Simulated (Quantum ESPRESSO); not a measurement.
# Core-hole calculation of the Ge K edge in Ca3GeN (Pm-3m), part 2 of 4

Aim: the near-edge shape at the Ge K edge of Ca3GeN (Pm-3m), and what the core hole does to it.

Quantum ESPRESSO 7.5; X-ray absorption near-edge structure, plane-wave PAW LDA, one-electron final states by a Lanczos continued fraction.

So far. Step 2 (The field without a hole): The mesh shows no gap, so the system is treated as a metal and the core electron is put at the Fermi level (neutral cell). Step 3 (Spectrum without a core hole, Ge atom 1): Main maxima below 30 eV (height): 0.3 eV (0.63), 6.8 eV (1.94), 9.1 eV (1.68) and 22.4 eV (1.36). A K edge sees empty p states on the absorber.

## (5) The atom with a core hole

Level of this step: all-electron atom with a core hole and its PAW potential, LDA, scalar-relativistic (Quantum ESPRESSO).

The final state has one core electron fewer, so a PAW data set is made for an atom with that hole.

Contents of Ge.lda-nx-kjpaw-1sch.ld1.in:

```
&input
   title='Ge', zed=32., rel=1, iswitch=3, dft='PZ',
   config='1s1 2s2 2p6 3s2 3p6 4s2 4p3 3d10 4d-1'
/
&inputp
   file_pseudopw='Ge.lda-nx-kjpaw-1sch.UPF', author='',
   lpaw=.true.,
   pseudotype=3,
   lloc=2,
   which_augfun='PSQ',
   rmatch_augfun_nc=.true.,
   nlcc=.true.,
   new_core_ps=.true.,
   rcore=1.8,
   tm=.true.,
   zval=5,
   lgipaw_reconstruction=.true., use_paw_as_gipaw=.true.
/
5
4S  1  0  2.00  0.00  1.50  1.70  0.0
4S  1  0  0.00  0.30  1.50  1.70  0.0
4P  2  1  3.00  0.00  1.50  2.00  0.0
4P  2  1  0.00  2.00  1.50  2.00  0.0
4D  3  2  -2.00  0.50  2.20  2.20  0.0
```

Launch:

```sh
$ ld1.x < Ge.lda-nx-kjpaw-1sch.ld1.in > Ge.lda-nx-kjpaw-1sch.ld1.out
```

Output:

```text
     [... banner and references ...]
PAW data will be used for GIPAW calculation
     --------------------------- All-electron run ----------------------------

     Ge
     scalar relativistic calculation

     atomic number is 32.00
     dft =PZ   lsd =0 sic =0 latt =0  beta=0.20 tr2=1.0E-14
     Exchange-correlation= PZ
                           (   1   1   0   0   0   0   0)
     mesh =1207 r(mesh) = 100.41023 a.u. xmin = -7.00 dx = 0.01250
     1 Ry =  13.60569312 eV, c = 137.03599908

     n l     nl                  e(Ry)          e(Ha)          e(eV)
     1 0     1S 1( 1.00)      -831.9682      -415.9841    -11319.5040
     2 0     2S 1( 2.00)      -106.8851       -53.4426     -1454.2462
     2 1     2P 1( 6.00)       -95.5063       -47.7532     -1299.4300
[...]
3 2     3D 1(10.00)        -3.0471        -1.5235       -41.4577

     final scf error:  8.8E-15 reached in  26 iterations

     Etot =   -3374.224389 Ry,   -1687.112194 Ha,  -45908.661562 eV

     Ekin =    3423.835136 Ry,    1711.917568 Ha,   46583.650159 eV
     Encl =   -8342.046959 Ry,   -4171.023480 Ha, -113499.330942 eV
     Eh   =    1679.714778 Ry,     839.857389 Ha,   22853.683804 eV
     Exc  =    -135.727343 Ry,     -67.863672 Ha,   -1846.664583 eV

     normalization and overlap integrals

     s(1S/1S) =  1.000000  <r> =   0.0466  <r2> =    0.0029  r(max) =   0.0305
     s(1S/2S) = -0.005136
     s(1S/3S) = -0.001950
     s(1S/4S) = -0.000593
     s(2S/2S) =  1.000000  <r> =   0.2057  <r2> =    0.0499  r(max) =   0.1732
[...]
s(2P/2P) =  1.000000  <r> =   0.1779  <r2> =    0.0388  r(max) =   0.1366
     s(2P/3P) = -0.000952
     s(2P/4P) = -0.000218
     s(3S/3S) =  1.000000  <r> =   0.6065  <r2> =    0.4242  r(max) =   0.5269
[...]
Ekin =    3423.835136 Ry,    1711.917568 Ha,   46583.650159 eV
     Encl =   -8342.046959 Ry,   -4171.023480 Ha, -113499.330942 eV
     Eh   =    1679.714778 Ry,     839.857389 Ha,   22853.683804 eV
     Exc  =    -135.727343 Ry,     -67.863672 Ha,   -1846.664583 eV

     normalization and overlap integrals

[...]
s(2S/4S) = -0.000346
     s(2P/2P) =  1.000000  <r> =   0.1779  <r2> =    0.0388  r(max) =   0.1366
     s(2P/3P) = -0.000952
     s(2P/4P) = -0.000218
     s(3S/3S) =  1.000000  <r> =   0.6065  <r2> =    0.4242  r(max) =   0.5269
     s(3S/4S) = -0.000206
     s(3P/3P) =  1.000000  <r> =   0.6193  <r2> =    0.4510  r(max) =   0.5204
     s(3P/4P) = -0.000140
     s(4S/4S) =  1.000000  <r> =   1.9541  <r2> =    4.4068  r(max) =   1.6230
     s(4P/4P) =  1.000000  <r> =   2.5421  <r2> =    7.6763  r(max) =   1.9823
     s(3D/3D) =  1.000000  <r> =   0.6766  <r2> =    0.5794  r(max) =   0.4768

     ------------------------ End of All-electron run ------------------------

     ---------------------- Testing the pseudopotential ----------------------

     Ge
     scalar relativistic calculation

     atomic number is 32.00   valence charge is  5.00
     dft = SLA  PZ   NOGX NOGC   lsd =0 sic =0 latt =0  beta=0.20 tr2=1.0E-14
     mesh =1207 r(mesh) = 100.41023 xmin = -7.00 dx = 0.01250

     n l     nl             e AE (Ry)        e PS (Ry)    De AE-PS (Ry)
     1 0     4S   1( 2.00)       -1.05622       -1.05622        0.00000
     2 1     4P   1( 3.00)       -0.39569       -0.39569        0.00000

     eps = 1.5E-15  iter =  3

     Etot =   -3374.224389 Ry,   -1687.112194 Ha,  -45908.661562 eV
     Etotps =  -144.096756 Ry,     -72.048378 Ha,   -1960.536249 eV

     Ekin =      22.932369 Ry,      11.466185 Ha,     312.010780 eV
     Encl =     -41.168710 Ry,     -20.584355 Ha,    -560.128832 eV
     Ehrt =       9.866926 Ry,       4.933463 Ha,     134.246363 eV
     Ecxc =    -135.727342 Ry,     -67.863671 Ha,   -1846.664559 eV
     (Ecc =      -2.566632 Ry,      -1.283316 Ha,     -34.920805 eV)

     ---------------------- End of pseudopotential test ----------------------
```

Wall time 0.94 s (1 MPI rank of Intel Xeon Platinum 8488C (Sapphire Rapids), shared host); peak memory 0.12 GiB.

Removing the core electron and adding it to the valence shell costs the free atom 11123.6 eV.

## (6) Supercell with XCH, Ge atom 1

The holes are 6.7 Å apart. The excited electron is kept in the cell, where it fills the lowest empty states and screens the hole.

Contents of scf.in:

```
&control
   calculation='scf', prefix='x', pseudo_dir='../pp', outdir='tmp', tprnfor=.true.
/
&system
   ibrav=0, nat=10, ntyp=4, nbnd=49
   ecutwfc=45, ecutrho=370
   occupations='smearing', smearing='mv', degauss=0.015
/
&electrons
   conv_thr=1.0e-07, electron_maxstep=120
   mixing_beta=0.5
/
ATOMIC_SPECIES
Ge0 1.0 Ge.lda-nx-kjpaw-1sch.UPF
Ge 1.0 Ge.lda-nx-kjpaw.UPF
Ca 1.0 Ca.lda-spn-kjpaw.UPF
N 1.0 N.lda-n-kjpaw.UPF
CELL_PARAMETERS angstrom
  4.75730000 0.00000000 4.75730000
  0.00000000 4.75730000 4.75730000
  0.00000000 -4.75730000 4.75730000
ATOMIC_POSITIONS crystal
Ge0  0.00000000 0.00000000 0.00000000
Ge   0.00000000 0.50000000 0.50000000
Ca   0.50000000 0.00000000 0.50000000
Ca   0.50000000 0.50000000 0.00000000
Ca   0.50000000 0.00000000 0.00000000
Ca   0.50000000 0.50000000 0.50000000
Ca   0.00000000 0.50000000 0.00000000
Ca   0.00000000 0.00000000 0.50000000
N    0.50000000 0.25000000 0.75000000
N    0.50000000 0.75000000 0.25000000
K_POINTS automatic
5 5 5 0 0 0
```

Launch:

```sh
$ OMP_NUM_THREADS=1 mpirun --oversubscribe --bind-to none -np 4 pw.x -nk 4 -in scf.in > scf.out
```

Output:

```text
     [... banner and references ...]
[banner, memory and clock lines left out]
using ibrav=0 with symmetry is DISCOURAGED, use correct ibrav instead

     G-vector sticks info

     bravais-lattice index     =            0
     lattice parameter (alat)  =      12.7138  a.u.
     unit-cell volume          =    1453.1425 (a.u.)^3
     number of atoms/cell      =           10
     number of atomic types    =            4
     number of electrons       =        79.00
     number of Kohn-Sham states=           49
     kinetic-energy cutoff     =      45.0000  Ry
     charge density cutoff     =     370.0000  Ry
     scf convergence threshold =      1.0E-07
     mixing beta               =       0.5000
     number of iterations used =            8  plain     mixing
     Exchange-correlation= SLA  PZ   NOGX NOGC
                           (   1   1   0   0   0   0   0)

     celldm(1)=  12.713772  celldm(2)=   0.000000  celldm(3)=   0.000000
     celldm(4)=   0.000000  celldm(5)=   0.000000  celldm(6)=   0.000000

     crystal axes: (cart. coord. in units of alat)
               a(1) = (   0.707107   0.000000   0.707107 )
               a(2) = (   0.000000   0.707107   0.707107 )
               a(3) = (   0.000000  -0.707107   0.707107 )

     reciprocal axes: (cart. coord. in units 2 pi/alat)
               b(1) = (  1.414214  0.000000 -0.000000 )
               b(2) = ( -0.707107  0.707107  0.707107 )
               b(3) = ( -0.707107 -0.707107  0.707107 )

     PseudoPot. #1 for Ge:     Pseudo is Projector augmented-wave + core cor, Zval =  5.0

     PseudoPot. #2 for Ge:     Pseudo is Projector augmented-wave + core cor, Zval =  4.0

[...]
Davidson diagonalization with overlap
     ethr =  1.02E-09,  avg # of iterations =  5.1

     End of self-consistent calculation

          k = 0.0000 0.0000 0.0000 (  7391 PWs)   bands (ev):

   -32.3728 -32.2995 -32.2995 -32.2995 -32.2649 -32.2649 -14.1331 -13.8863
   -13.8863 -13.8863 -13.8614 -13.8614 -13.8614 -13.6403 -13.6403 -13.6403
   -13.4973 -13.4973 -13.4973 -13.3717 -13.3717 -13.3717 -13.2832 -13.2832
    -4.8904  -3.6542  -2.0394   0.0432   4.5378   4.5378   4.5378   5.7616
     5.7616   5.7616   6.3510   6.3510   6.3510   7.8069   7.8069   7.8069
     8.0963   8.0963   8.9455   9.0428   9.0428   9.0429   9.7243   9.7243
     9.7243

     [... bands of 9 further k-points ...]

     the Fermi energy is     6.9522 ev

!    total energy              =   -1139.40575780 Ry
     total all-electron energy =    -15930.342204 Ry
     estimated scf accuracy    <       0.00000006 Ry
     smearing contrib. (-TS)   =       0.00300583 Ry
     internal energy E=F+TS    =   -1139.40876363 Ry

     The total energy is F=E-TS. E is the sum of the following terms:
     one-electron contribution =    -190.24342762 Ry
     hartree contribution      =     124.57775924 Ry
     xc contribution           =     -96.57639709 Ry
     ewald contribution        =    -345.20031326 Ry
     one-center paw contrib.   =    -631.96638488 Ry

     convergence has been achieved in  14 iterations

     Forces acting on atoms (cartesian axes, Ry/au):

     atom    1 type  1   force =     0.00000000    0.00000000   -0.00000000
     atom    2 type  2   force =    -0.00000000    0.00000000    0.00000000
     atom    3 type  3   force =    -0.00000000   -0.00000000    0.00000000
[...]
atom    9 type  4   force =    -0.00000000   -0.00000000    0.00000000
     atom   10 type  4   force =     0.00000000    0.00000000   -0.00000000

     Total force =     0.000000     Total SCF correction =     0.000000

     XML data file, charge density, pseudopotentials, collected wavefunctions
```

It took 47 s on 4 MPI ranks; peak memory 0.32 GiB; 3.1 min of CPU time.

Energy with the hole: -216743.347 eV, cores included.

## (7) Spectrum with XCH, Ge atom 1

The Lanczos recursion gives the spectrum without computing empty bands; each polarisation needs a run of its own on the full k mesh. xe0 is set between filled and empty states, and states below it are cut, here at the Fermi level, which holds the excited electron. The file of filecore holds the core orbital, taken from the hole-free data set.

Contents of xspectra.in:

```
&input_xspectra
   calculation='xanes_dipole', edge='K'
   prefix='x', outdir='tmp', xiabs=1, xe0=6.9522
   xonly_plot=.false., x_save_file='xanes.sav'
   xniter=3000, xcheck_conv=20, xerror=0.005
   xcoordcrys=.false., xepsilon(1)=1, xepsilon(2)=0, xepsilon(3)=0
/
&plot
   xnepoint=413, xemin=-10, xemax=45, terminator=.true., cut_occ_states=.true.
   xgamma=0.4
/
&pseudos
   filecore='../Ge.wfc'
/
&cut_occ
   cut_desmooth=0.1, cut_stepl=0.05, cut_stepu=0.05, cut_ierror=1e-5
/
5 5 5 0 0 0
```

Launch:

```sh
$ OMP_NUM_THREADS=1 mpirun --oversubscribe --bind-to none -np 4 xspectra.x -nk 4 -in xspectra.in > xspectra.out
```

Output:

```text
     [... banner and references ...]
Reading input_file

     calculation: xanes_dipole

     xepsilon  [cartesian coordinates]:   1.000000   0.000000   0.000000

     xonly_plot: FALSE
        => complete calculation: Lanczos + spectrum plot

     filecore (core-wavefunction file): ../Ge.wfc

     main plot parameters:
        cut_occ_states: TRUE
        gamma_mode:  constant
        -> using xgamma [eV]:  0.40
        xemin [eV]: -10.00
        xemax [eV]:  45.00
        xnepoint:  413
        xe0 [eV]:   6.952200 (energy zero read in input file)

     WARNING: variable ef_r is obsolete

                      Reading SCF save directory: x.save

     tmp/x.save/

     Exchange-correlation= PZ
                           (   1   1   0   0   0   0   0)

     G-vector sticks info

                           Getting the Fermi energy

     From SCF save directory:
        ehomo [eV]:    7.3163 (highest occupied level)
        elumo [eV]:    7.8069 (lowest occupied level)
        ef    [eV]:    7.3163

     -> ef (in eV) will be written in x_save_file

                           Energy zero of the spectrum

     -> ef will NOT be used as energy zero of the spectrum
       (because xe0 read in input file)

     G-vector sticks info

     bravais-lattice index     =            0
     lattice parameter (alat)  =      12.7138  a.u.
     unit-cell volume          =    1453.1425 (a.u.)^3
     number of atoms/cell      =           10
     number of atomic types    =            4
     number of electrons       =        79.00
     number of Kohn-Sham states=           49
     kinetic-energy cutoff     =      45.0000  Ry
     charge density cutoff     =     370.0000  Ry
     Exchange-correlation= PZ
                           (   1   1   0   0   0   0   0)

     celldm(1)=  12.713772  celldm(2)=   0.000000  celldm(3)=   0.000000
     celldm(4)=   0.000000  celldm(5)=   0.000000  celldm(6)=   0.000000

     crystal axes: (cart. coord. in units of alat)
               a(1) = (   0.707107   0.000000   0.707107 )
               a(2) = (   0.000000   0.707107   0.707107 )
               a(3) = (   0.000000  -0.707107   0.707107 )

     reciprocal axes: (cart. coord. in units 2 pi/alat)
               b(1) = (  1.414214  0.000000 -0.000000 )
               b(2) = ( -0.707107  0.707107  0.707107 )
               b(3) = ( -0.707107 -0.707107  0.707107 )

     PseudoPot. #1 for Ge:     Pseudo is Projector augmented-wave + core cor, Zval =  5.0

     PseudoPot. #2 for Ge:     Pseudo is Projector augmented-wave + core cor, Zval =  4.0

     PseudoPot. #3 for Ca:     Pseudo is Projector augmented-wave + core cor, Zval = 10.0

     ../pp/N.lda-n-kjpaw.UPF
     Pseudo is Projector augmented-wave + core cor, Zval =  5.0
     Shape of augmentation charge: PSQ
     Using radial grid of 1085 points,  4 beta functions with:
                l(1) =   0
                l(2) =   0
                l(3) =   1
                l(4) =   1
     Q(r) pseudized with 0 coefficients

     atomic species   valence    mass     pseudopotential
     Ge0               5.00     1.00000     Ge( 1.00)
     Ge                4.00     1.00000     Ge( 1.00)
     Ca               10.00     1.00000     Ca( 1.00)
     N                 5.00     1.00000     N ( 1.00)

     48 Sym. Ops., with inversion, found

   Cartesian axes

     site n.     atom                  positions (alat units)
         1        Ge0    tau(   1) = (   0.0000000   0.0000000   0.0000000  )
         2        Ge     tau(   2) = (   0.0000000   0.0000000   0.7071068  )
         3        Ca     tau(   3) = (   0.3535534  -0.3535534   0.7071068  )
         4        Ca     tau(   4) = (   0.3535534   0.3535534   0.7071068  )
         5        Ca     tau(   5) = (   0.3535534   0.0000000   0.3535534  )
         6        Ca     tau(   6) = (   0.3535534   0.0000000   1.0606602  )
         7        Ca     tau(   7) = (   0.0000000   0.3535534   0.3535534  )
         8        Ca     tau(   8) = (   0.0000000  -0.3535534   0.3535534  )
         9        N      tau(   9) = (   0.3535534  -0.3535534   1.0606602  )
        10        N      tau(  10) = (   0.3535534   0.3535534   1.0606602  )

     number of k points=   125  Marzari-Vanderbilt smearing, width (Ry)=  0.0150

     Number of k-points >= 100: set verbosity='high' to print them.

     Dense  grid:   174519 G-vectors     FFT dimensions: (  80,  80,  80)

     Smooth grid:    58887 G-vectors     FFT dimensions: (  60,  60,  60)

     The potential is recalculated from file :
     tmp/x.save/charge-density

     Starting wfcs are   64 atomic wfcs
     Checking if some PAW data can be deallocated...

               Reading core wavefunction file for the absorbing atom

     ../Ge.wfc successfully read

                              Attributing the PAW radii
                     for the absorbing atom [units: Bohr radius]

        PAW proj 1: r_paw(l= 0)= 2.55  (1.5*r_cut)
        PAW proj 2: r_paw(l= 0)= 2.55  (1.5*r_cut)
        PAW proj 3: r_paw(l= 1)= 3.00  (1.5*r_cut)
        PAW proj 4: r_paw(l= 1)= 3.00  (1.5*r_cut)

        NB: The calculation will not necessary use all these r_paw values.
            - For a edge in the electric-dipole approximation,
              only the r_paw(l=1) values are used.
            - For a K edge in the electric-quadrupole approximation,
              only the r_paw(l=2) values are used.

            - For a L2 or L3 edge in the electric-quadrupole approximation,

              all projectors (s, p and d) are used.

                          Starting XANES calculation
                     in the electric dipole approximation

     Method of calculation based on the Lanczos recursion algorithm
        - STEP 1: Construction of a kpoint-dependent Lanczos basis,
          in which the Hamiltonian is tridiagonal (each 'iter'
          corresponds to the calculation of one more Lanczos vector)
        - STEP 2: Calculation of the cross-section as a continued fraction
          averaged over the k-points.

     ... Begin STEP 1 ...

        Radial transition matrix element(s) used in the calculation of the
        initial vector of the Lanczos basis (|tilde{phi}_abs> normalized)
        | For PAW proj. (l=1) #1: radial matrix element =   0.003448900
        | For PAW proj. (l=1) #2: radial matrix element =   0.005191612

NB: the    32 k-point are not all listed below because npool=  4
        |-------------------------------------------------------------
        ! k-point #     1:  ( 0.0000,  0.0000,  0.0000),  0.0160,   1
        |-------------------------------------------------------------
 okvan= T
        |   Norm of the initial Lanczos vector: 0.34446383E-02
        |   Estimated error at iter     20:   1.00630052
        |   Estimated error at iter     40:   0.82976425
        |   Estimated error at iter     60:   0.18449070
        |   Estimated error at iter     80:   0.21637058
        |   Estimated error at iter    100:   0.03732908
[...]
!   => CONVERGED at iter    140 with error=  0.00340318
        |-------------------------------------------------------------
        ! k-point #     2:  (-0.1414, -0.1414,  0.1414),  0.0160,   1
        |-------------------------------------------------------------
 okvan= T
        |   Norm of the initial Lanczos vector: 0.34447432E-02
[...]
!   => CONVERGED at iter    460 with error=  0.00458566
        |-------------------------------------------------------------
     [... 29 further k-points ...]
        ! k-point #    32:  ( 0.0000,  0.0000,  0.2828),  0.0160,   1
        |-------------------------------------------------------------
 okvan= T
        |   Norm of the initial Lanczos vector: 0.34447094E-02
[...]
|   Estimated error at iter    280:   0.01893205
        |   Estimated error at iter    300:   0.00763655
        |   Estimated error at iter    320:   0.00633544
        !   => CONVERGED at iter    340 with error=  0.00285286

     Results of STEP 1 successfully written in x_save_file
     x_save_file name:
     ->  xanes.sav
     x_save_file version:  2

     ... End STEP 1 ...

     ... Begin STEP 2 ...

     The spectrum is calculated using the following parameters:
        xe0 [eV]:    6.9522
        the occupied states are elimintate from the spectrum
        xemin [eV]: -10.00
        xemax [eV]:  45.00
        xnepoint:  413
        constant broadening parameter [eV]:    0.400
        Core level energy [eV]: -0.1110E+05
         (from electron binding energy of neutral atoms in X-ray data booklet)

     Cross-section successfully written in xanes.dat

     ... End STEP 2 ...

                                END JOB XSpectra
```

Run time: 2.5 min. Hardware: 4 MPI ranks; peak memory 0.26 GiB; 10 min of CPU time.

The Ge K spectrum, Ge atom 1, excited-electron core hole (neutral cell) (energy from the energy zero of the input (xe0, at the border of filled and empty states); intensity scaled to a mean of 1 over the first 20 eV; folded afterwards to Lorentzian half width 0.98 eV up to 4 eV, rising linearly to 1.75 eV at 25 eV; the points at xe0, where the cut of filled states can leave a spike, are interpolated):

```csv
E (eV),intensity
-2.0,0.11
-0.5,0.19
1.0,0.31
2.5,0.57
4.0,1.05
5.5,1.88
7.0,1.82
8.5,1.48
10.0,1.12
11.5,0.80
13.0,0.65
14.5,0.62
16.0,0.75
17.5,0.91
19.0,1.12
20.5,1.22
22.0,1.30
23.5,1.14
25.0,0.95
26.5,0.85
28.0,0.72
29.5,0.67
31.0,0.65
```

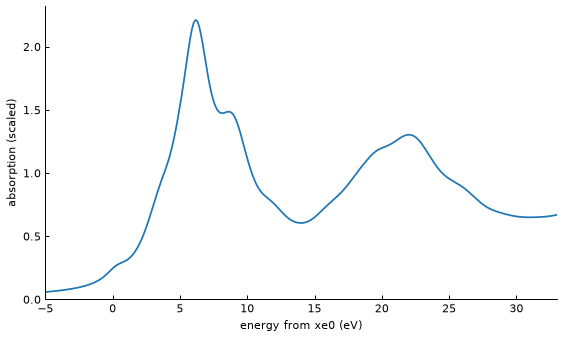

The Ge K edge, Ge atom 1, excited-electron core hole (neutral cell): main maxima at 6.2 and 22.0 eV.

Main maxima below 30 eV (height): 6.2 eV (2.21) and 22.0 eV (1.30). 

[end of part 2 of 4]

[Banner, clock and machine lines of the logs are left out without a mark of their own.]

[Logs are printed without paths, hosts, clocks, repeated set-up lines and the standing remarks that a program may print on its own settings, such as how far it seeks lower states.]

[Hosts, paths, dates, database ids (printed as entryN), source tags and the programs' standing remarks are cut or masked in the printed files.]

[Lists of maxima count a maximum above −3 eV only where it reaches 4 % of the highest in the window and stands out from its surroundings by 2 % of it (1.5 % where it reaches 55 %); shoulders and weaker maxima are passed over, and of the rest the first, up to two pre-edge ones and the few strongest are named.]
